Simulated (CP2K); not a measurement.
# MNDO run of CH7BSSi (SMILES BSC[SiH3])

Aim: the energy difference between two shapes of CH7BSSi at MNDO, from 2 runs. 

The calculation is run with CP2K 2026.2.

2 further runs of the same task are left out: 2 that didn't finish.

## Step 1: The structure to begin with

CH7BSSi: 11 atoms, total charge 0, spin state singlet. SMILES: `BSC[SiH3]`. Geometry: relaxed at GFN2-xTB. This is one conformer, not always the lowest.

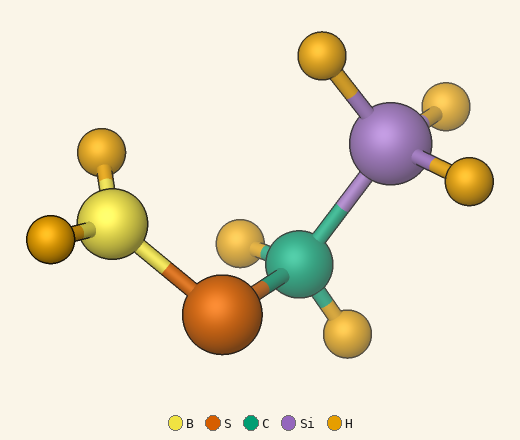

Viewed from a chosen angle; boron yellow, sulfur orange, carbon teal, silicon purple, hydrogen amber.

## Step 2: Energy and gradient at MNDO

job.inp reads:

```
&GLOBAL
  PROJECT job
  RUN_TYPE ENERGY_FORCE
  PRINT_LEVEL MEDIUM
&END GLOBAL

&FORCE_EVAL
  METHOD QS
  &DFT
    &QS
      METHOD MNDO
      EPS_DEFAULT 1.0E-10
      &SE
        &COULOMB
          CUTOFF [angstrom] 50
          RC_RANGE [angstrom] 0
        &END COULOMB
        &EXCHANGE
          CUTOFF [angstrom] 50
          RC_RANGE [angstrom] 0
        &END EXCHANGE
      &END SE
    &END QS
    &POISSON
      PERIODIC NONE
      POISSON_SOLVER ANALYTIC
    &END POISSON
    # self-consistent field
    &SCF
      SCF_GUESS ATOMIC
      EPS_SCF 1.0E-06
      MAX_SCF 30
      &OT
        MINIMIZER CG
        PRECONDITIONER FULL_SINGLE_INVERSE
      &END OT
      &OUTER_SCF
        EPS_SCF 1.0E-06
        MAX_SCF 8
      &END OUTER_SCF
    &END SCF
    &PRINT
      &MOMENTS
        PERIODIC F
        REFERENCE COM
        MAX_MOMENT 1
      &END MOMENTS
      &MO_CUBES
        NLUMO 1
        NHOMO -1
        WRITE_CUBE F
      &END MO_CUBES
      &HIRSHFELD OFF
      &END HIRSHFELD
    &END PRINT
  &END DFT
  # atoms, cell and kinds
  &SUBSYS
    &CELL
      ABC 15.2 17.8 15.5
      PERIODIC NONE
    &END CELL
    &COORD
      SCALED T
      B    0.45778487   0.59719157   0.56560839
      S    0.56140526   0.55698820   0.55303935
      C    0.54099013   0.45545843   0.55993484
      Si   0.49890132   0.41763090   0.45265484
      H    0.45393355   0.66263315   0.56350516
      H    0.39612895   0.55928539   0.57701935
      H    0.60387105   0.43051910   0.57731226
      H    0.49527763   0.44594494   0.61271935
      H    0.41772039   0.45707191   0.42981806
      H    0.56643684   0.43067416   0.38728065
      H    0.48175921   0.33736685   0.46461226
    &END COORD
  &END SUBSYS
  # extra output
  &PRINT
    &FORCES ON
    &END FORCES
  &END PRINT
&END FORCE_EVAL
```

The run is started by

```
$ OMP_NUM_THREADS=1 cp2k.psmp -i job.inp -o job.out
```

The log of the run:

```text
CP2K| version string:                                       CP2K version 2026.2
[...]
 GLOBAL| Method name                                                        CP2K
[...]
 GLOBAL| Run type                                                   ENERGY_FORCE
[...]
                             - Atoms:                                         11
[...]
                             - Spherical basis functions:                     23
[...]
 Number of electrons:                                                         24
[...]
     1 OT CG       0.80E-01    0.0     0.24558123       -18.1852301993 -1.82E+01
[...]
    13 OT CG       0.33E+00    0.0     0.00000091       -22.5673846123 -1.93E-10
  *** SCF run converged in    13 steps ***
  Core-core repulsion energy [eV]:                           1326.89203734454986
  Core Hamiltonian energy [eV]:                              -907.34468642118463
  Two-electron integral energy [eV]:                        -2067.27423249421463
  Electronic energy [eV]:                                   -1940.98180266829195
  Total energy [eV]:                                         -614.08976532374197
  Atomic reference energy [eV]:                               613.70240550537528
  Heat of formation [kcal/mol]:                                -8.93273032733756
[...]
 SE_DIPOLE| Moment [Debye]          0.43709933       1.67548567       0.22623199
 SE_DIPOLE| Derivative [a.u.]       0.00000000       0.00000000       0.00000000
 *** WARNING in qs_scf_post_se.F:140 :: Printing of MO cube files not ***
 *** implemented for Semi-Empirical method.                           ***
 ENERGY| Total FORCE_EVAL ( QS ) energy [hartree]            -22.567384612327615
 FORCES| Atomic forces [hartree/bohr]
 FORCES|   Atom     x               y               z               |f|
 FORCES|      1  3.53829381E-02 -1.02689492E-02 -1.58935026E-03   3.68772241E-02
 FORCES|      2 -4.67604953E-02 -3.55917546E-02  7.53961379E-03   5.92466260E-02
 FORCES|      3 -3.35563498E-03  4.36884585E-02 -4.44562219E-02   6.24203281E-02
 FORCES|      4  3.82277804E-03  1.75825079E-03  9.60432672E-03   1.04856173E-02
 FORCES|      5 -2.74888266E-03 -6.46269217E-03 -7.47179036E-05   7.02341290E-03
 FORCES|      6  2.25154476E-03  7.40490908E-03 -1.18252327E-03   7.82946318E-03
 FORCES|      7  9.23829982E-03 -4.13546328E-03  1.41634101E-03   1.02202868E-02
 FORCES|      8 -7.18299726E-03 -4.35790361E-03  7.15222678E-03   1.10336359E-02
 FORCES|      9  2.62431941E-02 -1.61379006E-02  6.64596266E-03   3.15167558E-02
 FORCES|     10 -2.24256331E-02 -6.48088123E-03  2.04583111E-02   3.10395447E-02
 FORCES|     11  5.53488844E-03  3.05839263E-02 -5.51396866E-03   3.15660481E-02
 FORCES| Sum    -1.94289029E-16 -4.85722573E-16 -1.45716772E-16
 FORCES| Total atomic force                                       5.43054346E-16
[...]
```

Run time: 0.7 s. Hardware: 1 thread of Arm Neoverse V1, shared host.

## Step 3: The distorted shape

job.inp reads:

```
&GLOBAL
 PROJECT_NAME job
 RUN_TYPE ENERGY_FORCE
 PRINT_LEVEL MEDIUM
&END GLOBAL

&FORCE_EVAL
 METHOD Quickstep
 &DFT
  &QS
   METHOD MNDO
   EPS_DEFAULT 1.0E-10
   &SE
    &COULOMB
     CUTOFF [angstrom] 50
     RC_RANGE [angstrom] 0
    &END COULOMB
    &EXCHANGE
     CUTOFF [angstrom] 50
     RC_RANGE [angstrom] 0
    &END EXCHANGE
   &END SE
  &END QS
  &POISSON
   PERIODIC NONE
   POISSON_SOLVER ANALYTIC
  &END POISSON
  &SCF
   SCF_GUESS ATOMIC
   EPS_SCF 1.0E-06
   MAX_SCF 30
   &OT
    MINIMIZER CG
    PRECONDITIONER FULL_SINGLE_INVERSE
   &END OT
   &OUTER_SCF
    EPS_SCF 1.0E-06
    MAX_SCF 8
   &END OUTER_SCF
  &END SCF
  ! extra output
  &PRINT
   &MOMENTS
    PERIODIC F
    REFERENCE COM
    MAX_MOMENT 1
   &END MOMENTS
   &MO_CUBES
    NLUMO 1
    NHOMO -1
    WRITE_CUBE F
   &END MO_CUBES
   &HIRSHFELD OFF
   &END HIRSHFELD
  &END PRINT
 &END DFT
 ! atoms, cell and kinds
 &SUBSYS
  &CELL
   ABC 15.1 17.8 15.5
   PERIODIC NONE
  &END CELL
  &COORD
   SCALED T
   B    0.45795354   0.60190576   0.57236219
   S    0.56505474   0.55355447   0.55072574
   C    0.55264765   0.45331503   0.56389923
   Si   0.49702917   0.41861958   0.45425181
   H    0.45523526   0.66349317   0.55398781
   H    0.39690891   0.55655390   0.57827871
   H    0.60309109   0.42335632   0.57440058
   H    0.48741129   0.44721295   0.61443787
   H    0.41420281   0.45755834   0.42572110
   H    0.57161401   0.42253531   0.38556213
   H    0.48062626   0.33650683   0.45836200
  &END COORD
 &END SUBSYS
 &PRINT
  &FORCES ON
  &END FORCES
 &END PRINT
&END FORCE_EVAL
```

The run is started by

```
$ OMP_NUM_THREADS=1 cp2k.psmp -i job.inp -o job.out
```

The log of the run (excerpt; [...] marks lines left out):

```text
CP2K| version string:                                       CP2K version 2026.2
[...]
 GLOBAL| Method name                                                        CP2K
[...]
 GLOBAL| Run type                                                   ENERGY_FORCE
[...]
                             - Atoms:                                         11
[...]
                             - Spherical basis functions:                     23
[...]
 Number of electrons:                                                         24
[...]
     1 OT CG       0.80E-01    0.0     0.24973981       -18.2609445727 -1.83E+01
[...]
    14 OT CG       0.26E+00    0.0     0.00000092       -22.4847655506 -1.82E-10
  *** SCF run converged in    14 steps ***
  Core-core repulsion energy [eV]:                           1306.32699387407115
  Core Hamiltonian energy [eV]:                              -908.11398312087397
  Two-electron integral energy [eV]:                        -2020.10919415107060
  Electronic energy [eV]:                                   -1918.16858019640927
  Total energy [eV]:                                         -611.84158632233812
  Atomic reference energy [eV]:                               613.70240550537528
  Heat of formation [kcal/mol]:                                42.91151317681597
[...]
 SE_DIPOLE| Moment [Debye]          1.45462986       0.65930554      -0.59592334
 SE_DIPOLE| Derivative [a.u.]       0.00000000       0.00000000       0.00000000
 *** WARNING in qs_scf_post_se.F:140 :: Printing of MO cube files not ***
 *** implemented for Semi-Empirical method.                           ***
 ENERGY| Total FORCE_EVAL ( QS ) energy [hartree]            -22.484765550643985
[...]
```

It took 0.7 s on 1 thread of Arm Neoverse V1, shared host.

## Step 4: Summary of results

At MNDO:

| quantity | value |
| --- | --- |
| first shape: total energy | -22.56738 Eh |
| first shape: dipole moment | 1.75 D |
| first shape: heat of formation at this unrelaxed shape | -8.9 kcal/mol |
| first shape: largest force on an atom | 3.210 eV/Å |
| distorted shape: total energy | -22.48477 Eh |
| distorted shape: dipole moment | 1.70 D |
| distorted shape: heat of formation at this unrelaxed shape | 42.9 kcal/mol |
| distorted shape: largest force on an atom | 13.272 eV/Å |
| energy change with the atoms displaced | 2.248 eV |

In words: With the atoms displaced the energy rises by 2.25 eV (217 kJ/mol). The first shape isn't relaxed at this level, so the change isn't measured from a minimum. The largest force (first shape) is 3.21 eV/Å: the shape isn't a stationary point for this species at this level.
